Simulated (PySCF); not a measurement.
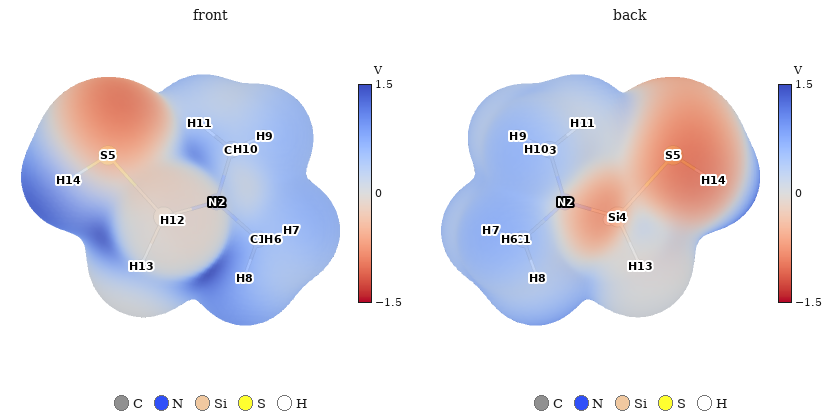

The picture shows: C2H9NSSi (SMILES CN(C)[SiH2]S). The molecular electrostatic potential painted on the density surface at 0.002 e/bohr³, seen from the front and from behind; the colour scale runs from red (negative) to blue (positive).

Geometry: GFN2-xTB.

These are results of B3LYP/def2-SVPD, SCF density, gas phase (PySCF), not measurements.

```
atom    x (Å)    y (Å)    z (Å)
   C  -1.4492  -0.9637   0.3698
   N  -0.3374  -0.0525   0.4553
   C  -0.7548   1.3219   0.5975
  Si   1.2047  -0.5508  -0.0779
   S   2.5602   1.0113   0.5068
   H  -2.0797  -0.8643   1.2575
   H  -2.0671  -0.7621  -0.5127
   H  -1.0850  -1.9853   0.3090
   H  -1.3554   1.6488  -0.2589
   H  -1.3604   1.4309   1.5016
   H   0.1151   1.9672   0.6828
   H   1.3842  -0.7319  -1.5247
   H   1.5679  -1.7688   0.6414
   H   3.6562   0.2989   0.3103
```

Which sites attract a positive test charge, and which a negative one?

Answer. A positive charge is drawn to the negative regions and a negative charge to the positive ones. The most negative region (about −1.0 V) lies over S5, the most positive (about +1.3 V) over Si4 and H14.

How polar is the molecule by this calculation?

Answer. Its dipole moment is 1.55 D.

The TDDFT B3LYP/def2-SVPD run behind this (14 atoms in its input) took 60 s of wall time on one thread of Intel Xeon at 2.5 GHz, with a peak memory of 0.72 GiB. The host was shared with other jobs.
